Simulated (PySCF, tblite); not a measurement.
# C₃H₈OS: deprotonation

What do calculations give for the deprotonation of C₃H₈OS (`CC[S@@](C)=O`)?

Programs: tblite 0.8.0 and PySCF 2.14.0, with routines of our own; each step states its level. All values are computed. Atoms count from 0.

### Step 1. The starting structure

13 atoms, charge 0, multiplicity 1; geometry from: start built from the parent or by distance geometry.

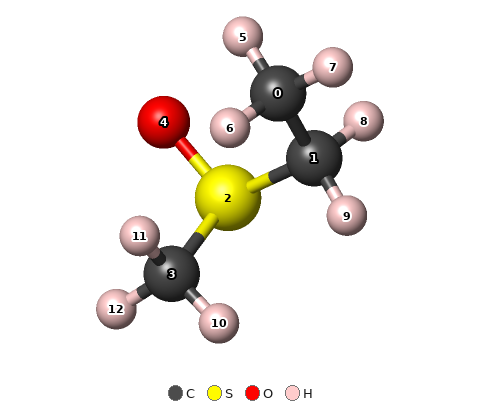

The starting geometry (carbon dark grey, sulfur yellow, oxygen red, hydrogen pink).

### Step 2. Optimising the geometry with GFN2-xTB

Job settings and geometry (Å):

```
{"job": {"kind": "relax", "xc": "GFN2-xTB", "basis": "xTB"}, "charge": 0, "multiplicity": 1}
C      1.481900    -0.223100     0.467900
C      0.746100     0.233600    -0.814700
S     -0.805600     1.062500    -0.478700
C     -1.770900    -0.361500     0.023700
O     -0.657700     1.967600     0.715900
H      1.640300     0.625500     1.136300
H      0.891000    -0.960600     1.013000
H      2.444900    -0.654100     0.227200
H      1.398000     0.931300    -1.331800
H      0.564700    -0.627100    -1.451700
H     -1.756700    -1.139000    -0.748100
H     -1.371500    -0.789900     0.972100
H     -2.813300    -0.064100     0.233500
```

Started as:

```bash
OMP_NUM_THREADS=1 python redox_run.py task.json out
```

One launch serves the whole session: the jobs run in the order shown.

Log:

```text
step      E/eV     max force
  0    -483.79223    2.817
  1    -483.96141    1.106
  2    -483.98306    0.277
  3    -483.98671    0.181
  4    -483.98864    0.109
  5    -483.98991    0.119
  6    -483.99066    0.082
  7    -483.99123    0.062
  8    -483.99170    0.063
  9    -483.99225    0.080
 10    -483.99297    0.094
 11    -483.99389    0.086
 12    -483.99488    0.081
 13    -483.99570    0.068
 14    -483.99633    0.062
 15    -483.99690    0.077
 16    -483.99748    0.087
 17    -483.99807    0.066
 18    -483.99864    0.060
 19    -483.99916    0.064
 20    -483.99964    0.069
 21    -484.00008    0.079
 22    -484.00045    0.064
 23    -484.00077    0.045
 24    -484.00112    0.053
 25    -484.00154    0.057
 26    -484.00204    0.059
 27    -484.00257    0.065
 28    -484.00313    0.075
 29    -484.00370    0.079
 30    -484.00425    0.069
 31    -484.00479    0.051
 32    -484.00527    0.049
 33    -484.00568    0.050
 34    -484.00602    0.045
 35    -484.00637    0.054
 36    -484.00676    0.046
 37    -484.00700    0.055
 38    -484.00715    0.036
 39    -484.00724    0.023
 40    -484.00731    0.017
 41    -484.00737    0.018
 42    -484.00745    0.018
 43    -484.00750    0.021
 44    -484.00756    0.020
 45    -484.00765    0.019
 46    -484.00776    0.020
 47    -484.00785    0.019
 48    -484.00789    0.016
 49    -484.00792    0.016
 50    -484.00797    0.014
 51    -484.00803    0.020
 52    -484.00809    0.022
 53    -484.00812    0.017
 54    -484.00815    0.013
 55    -484.00818    0.013
 56    -484.00822    0.014
 57    -484.00826    0.012
 58    -484.00827    0.010
```

Step by step: (not every step is listed)

| step | energy from step 0 (eV) | largest force (eV/Å) |
| --- | --- | --- |
| 0 | 0.0000 | 2.8174 |
| 1 | -0.1692 | 1.1057 |
| 2 | -0.1908 | 0.2769 |
| 3 | -0.1945 | 0.1809 |
| 4 | -0.1964 | 0.1088 |
| 5 | -0.1977 | 0.1190 |
| 6 | -0.1984 | 0.0821 |
| 7 | -0.1990 | 0.0623 |
| 8 | -0.1995 | 0.0625 |
| 12 | -0.2027 | 0.0809 |
| 16 | -0.2052 | 0.0874 |
| 20 | -0.2074 | 0.0695 |
| 24 | -0.2089 | 0.0531 |
| 28 | -0.2109 | 0.0746 |
| 32 | -0.2130 | 0.0492 |
| 36 | -0.2145 | 0.0458 |
| 40 | -0.2151 | 0.0173 |
| 44 | -0.2153 | 0.0200 |
| 48 | -0.2157 | 0.0157 |
| 52 | -0.2159 | 0.0216 |
| 53 | -0.2159 | 0.0169 |
| 54 | -0.2159 | 0.0134 |
| 55 | -0.2159 | 0.0132 |
| 56 | -0.2160 | 0.0136 |
| 57 | -0.2160 | 0.0119 |
| 58 | -0.2160 | 0.0100 |

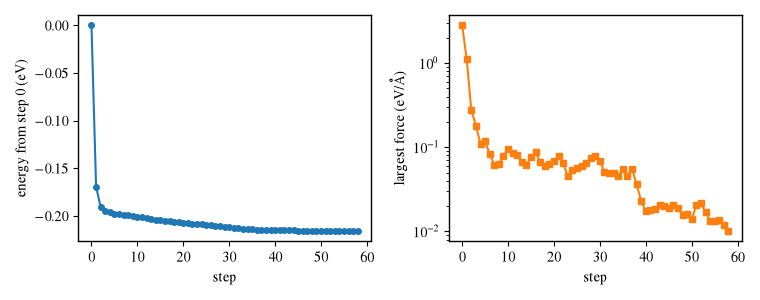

Energy and largest force along the relaxation.

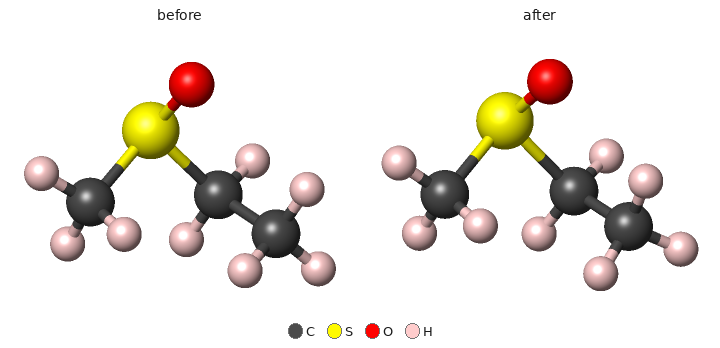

The geometry before (left) and after (right).

Close pairs (by a distance rule), those that changed most:

| bond | before (Å) | after (Å) | change (Å) |
| --- | --- | --- | --- |
| C1–S2 | 1.791 | 1.869 | +0.078 |
| S2–C3 | 1.792 | 1.850 | +0.058 |
| S2–O4 | 1.506 | 1.463 | -0.043 |
| C0–C1 | 1.548 | 1.512 | -0.035 |
| C3–H11 | 1.115 | 1.083 | -0.031 |
| C3–H12 | 1.104 | 1.085 | -0.019 |
| C3–H10 | 1.096 | 1.083 | -0.012 |
| C0–H7 | 1.082 | 1.088 | +0.006 |

The final coordinates are the input of the step that follows.

### Step 3. Harmonic vibrations with GFN2-xTB

Job settings and geometry (Å):

```
{"job": {"kind": "ir", "xc": "GFN2-xTB", "basis": "xTB"}, "charge": 0, "multiplicity": 1}
C      1.453624    -0.231689     0.469742
C      0.790399     0.177068    -0.826230
S     -0.802744     1.100996    -0.509648
C     -1.783195    -0.357311     0.068405
O     -0.555720     1.909093     0.685077
H      1.345368     0.582502     1.186750
H      1.000116    -1.128111     0.886055
H      2.514513    -0.421069     0.322440
H      1.413041     0.887770    -1.369052
H      0.554138    -0.660015    -1.478470
H     -1.817224    -1.092238    -0.727015
H     -1.336947    -0.765412     0.967320
H     -2.784146    -0.000613     0.289170
```

Log:

```text
mode    cm-1     km/mol
  1      69.2      1.83
  2     147.5      0.58
  3     187.4      5.12
  4     232.9      1.35
  5     272.4      0.85
  6     321.5      8.46
  7     444.0     14.56
  8     607.4     32.31
  9     660.9     56.79
 10     776.8     21.53
 11     876.3     39.89
 12     882.0     14.88
 13     978.8      0.70
 14    1027.0     15.03
 15    1088.9      6.98
 16    1134.9    298.52
 17    1210.1      4.08
 18    1234.5      1.82
 19    1281.3      4.25
 20    1408.0      4.08
 21    1434.4      3.97
 22    1451.7      0.77
 23    1458.1      7.18
 24    1491.4      7.71
 25    1498.4      2.89
 26    3002.4      9.17
 27    3011.3      0.92
 28    3021.9     25.35
 29    3032.3     37.98
 30    3040.5     26.41
 31    3057.0      3.06
 32    3066.2      7.99
 33    3080.1     10.36
ZPE 278.058  H(298)-E 299.368  G(298)-E 197.733 kJ/mol  S 340.89 J/(mol K)
```

Which atoms move in the most intense modes:

| cm⁻¹ | km/mol | atoms |
| --- | --- | --- |
| 607 | 32.3 | C1 50 %, S2 26 % |
| 661 | 56.8 | C3 50 %, S2 30 % |
| 777 | 21.5 | H8 25 %, H9 25 %, C1 14 % |
| 876 | 39.9 | H11 45 %, H12 16 %, C3 15 % |
| 1135 | 298.5 | O4 64 %, S2 34 % |
| 3022 | 25.4 | H9 71 %, H5 16 % |
| 3032 | 38.0 | H7 75 %, H6 10 % |
| 3040 | 26.4 | H6 79 %, H7 14 % |

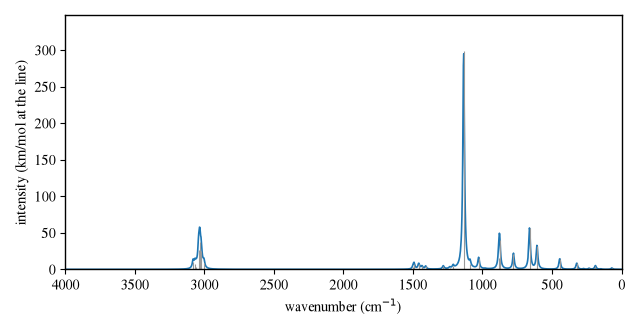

The infrared spectrum from these modes, unscaled. Lines are broadened to a width of 14 cm⁻¹ (Lorentzian).

### Step 4. Relaxing the molecule at PBE0-D3(BJ)/def2-SVP

Settings changed since step 3:

```diff
@@ -1,2 +1,2 @@
-{"job": {"kind": "ir", "xc": "GFN2-xTB", "basis": "xTB"}, "charge": 0, "multiplicity": 1}
+{"job": {"xc": "PBE0", "basis": "def2-SVP", "d3": "d3bj", "grid": 1, "kind": "geom"}, "charge": 0, "multiplicity": 1}
 C      1.453624    -0.231689     0.469742
```

Log:

```text
step   0  E = -591.86929263  max force = 0.035658
step   1  E = -591.87274124  max force = 0.003813
step   2  E = -591.87282412  max force = 0.001090
step   3  E = -591.87283396  max force = 0.000291
optimisation converged
```

It took 43 s on 1 thread of Intel Xeon at 2.50GHz, shared host.

Relaxation path:

| step | energy from step 0 (eV) | largest force component (eV/Å) |
| --- | --- | --- |
| 0 | 0.0000 | 1.8336 |
| 1 | -0.0938 | 0.1961 |
| 2 | -0.0961 | 0.0561 |
| 3 | -0.0964 | 0.0150 |

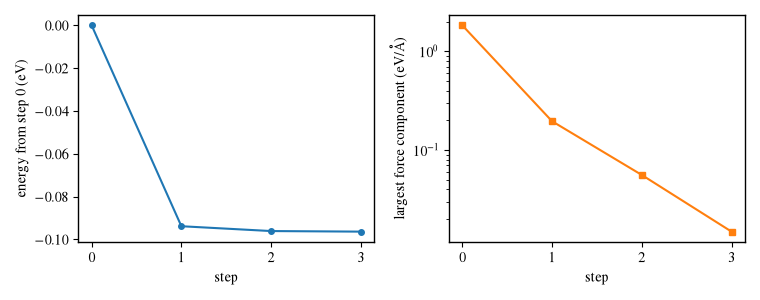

Energy and largest force along the relaxation.

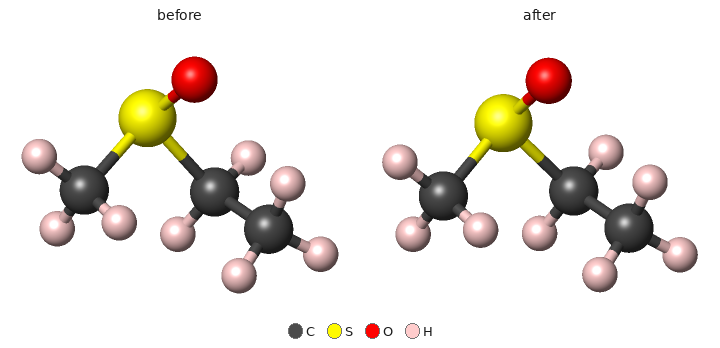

Before and after, at one scale.

Distances of close pairs at the start and the end, largest changes first:

| bond | before (Å) | after (Å) | change (Å) |
| --- | --- | --- | --- |
| S2–O4 | 1.463 | 1.504 | +0.041 |
| S2–C3 | 1.850 | 1.816 | -0.034 |
| C1–S2 | 1.869 | 1.839 | -0.030 |
| C3–H10 | 1.083 | 1.099 | +0.016 |
| C3–H11 | 1.083 | 1.098 | +0.015 |
| C1–H9 | 1.087 | 1.102 | +0.015 |
| C3–H12 | 1.085 | 1.098 | +0.013 |
| C0–H6 | 1.087 | 1.100 | +0.012 |

The next job starts from the end point, and lists it.

| at the end point | value |
| --- | --- |
| point group (found at 0.08 Å tolerance) | C1 |
| rotational constants (GHz, main isotopes) | 5.364, 3.313, 2.792 |
| dipole moment (D) | 3.82 |

### Step 5. Single point (C₃H₈OS): PBE0-D3(BJ)/ma-def2-TZVP

Geometry: PBE0-D3(BJ)/def2-SVP.

Job settings and geometry (Å):

```
{"job": {"kind": "sp", "xc": "PBE0", "basis": "ma-def2-TZVP", "d3": "d3bj", "grid": 2}, "charge": 0, "multiplicity": 1}
C      1.464996    -0.184215     0.466109
C      0.778027     0.218460    -0.819221
S     -0.842276     1.030374    -0.510085
C     -1.759266    -0.430375     0.057855
O     -0.648205     1.894323     0.705468
H      1.388811     0.644593     1.186862
H      1.009810    -1.077710     0.918063
H      2.527905    -0.403221     0.287693
H      1.348800     0.997932    -1.347915
H      0.607605    -0.609526    -1.525848
H     -1.845131    -1.170782    -0.750269
H     -1.262903    -0.851416     0.942656
H     -2.755127    -0.063014     0.339613
```

Log:

```text
coarse grid: 10928 points
cycle   1  E = -592.1040914707  dE =  5.627e-01  |g| = 8.900e-01  |ddm| = 2.519e+00
cycle   2  E = -591.2180532895  dE =  8.860e-01  |g| = 2.218e+00  |ddm| = 4.333e+00
cycle   3  E = -592.2513734841  dE = -1.033e+00  |g| = 2.148e-01  |ddm| = 3.958e+00
cycle   4  E = -592.2595826102  dE = -8.209e-03  |g| = 1.190e-01  |ddm| = 2.479e-01
cycle   5  E = -592.2629183128  dE = -3.336e-03  |g| = 1.787e-02  |ddm| = 1.019e-01
cycle   6  E = -592.2629957774  dE = -7.746e-05  |g| = 4.511e-03  |ddm| = 2.297e-02
cycle   7  E = -592.2630000903  dE = -4.313e-06  |g| = 1.580e-03  |ddm| = 5.687e-03
final grid: 99560 points
cycle   8  E = -592.2575081190  dE = -4.190e-05  |g| = 1.110e-02  |ddm| = 5.796e-02
cycle   9  E = -592.2574676658  dE =  4.045e-05  |g| = 1.748e-02  |ddm| = 2.067e-02
cycle  10  E = -592.2575318422  dE = -6.418e-05  |g| = 3.530e-03  |ddm| = 1.531e-02
cycle  11  E = -592.2575341420  dE = -2.300e-06  |g| = 3.708e-04  |ddm| = 2.583e-03
cycle  12  E = -592.2575341760  dE = -3.400e-08  |g| = 8.638e-05  |ddm| = 4.437e-04
cycle  13  E = -592.2575341777  dE = -1.677e-09  |g| = 2.650e-05  |ddm| = 1.156e-04
converged SCF energy = -592.2575341777
```

It took 42 s on 1 thread of Intel Xeon at 2.50GHz, shared host; peak memory 0.69 GiB.

Orbitals, density, ELF and potential are computed afterwards from the orbital file.

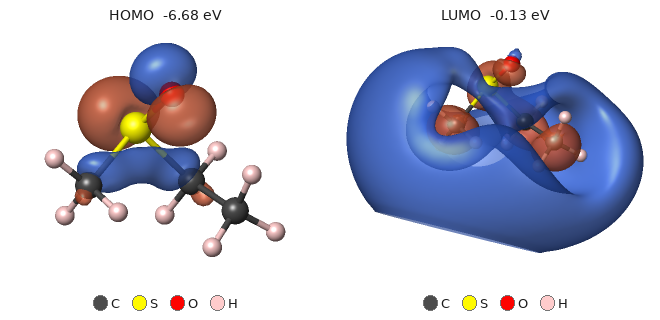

PBE0/ma-def2-TZVP orbitals near the gap, drawn at the value that encloses 70 % of each; the two colours are the two signs. The LUMO is diffuse and is cut off by the edge of the grid.

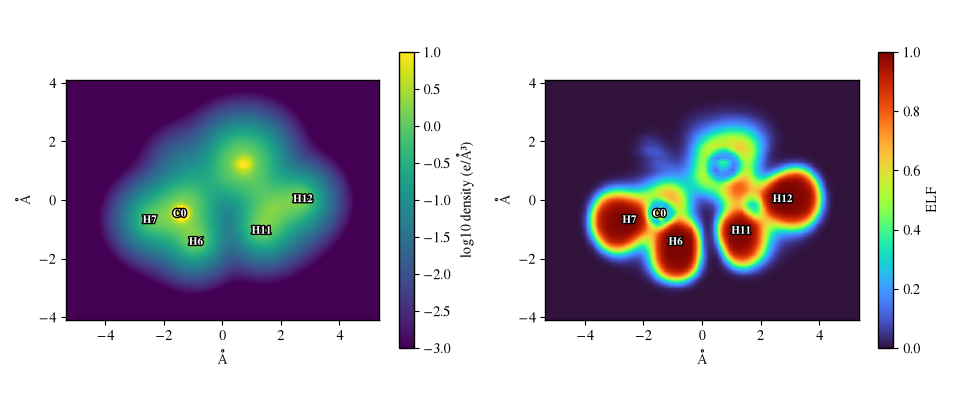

Density (left) and ELF (right) in a plane through or near 5 of the atoms.

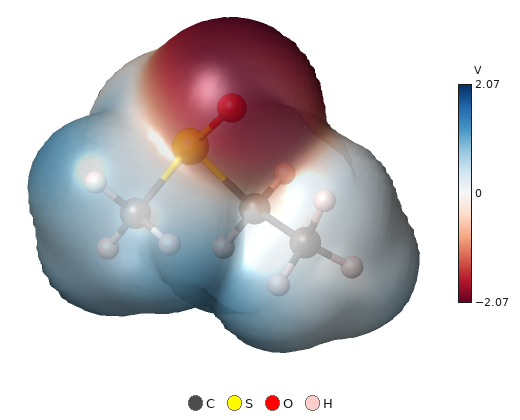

The potential that a unit positive charge feels on the 0.002 e/bohr³ surface, from -2.07 V near O4 to 1.34 V near H10.

[end of part 1 of 3]
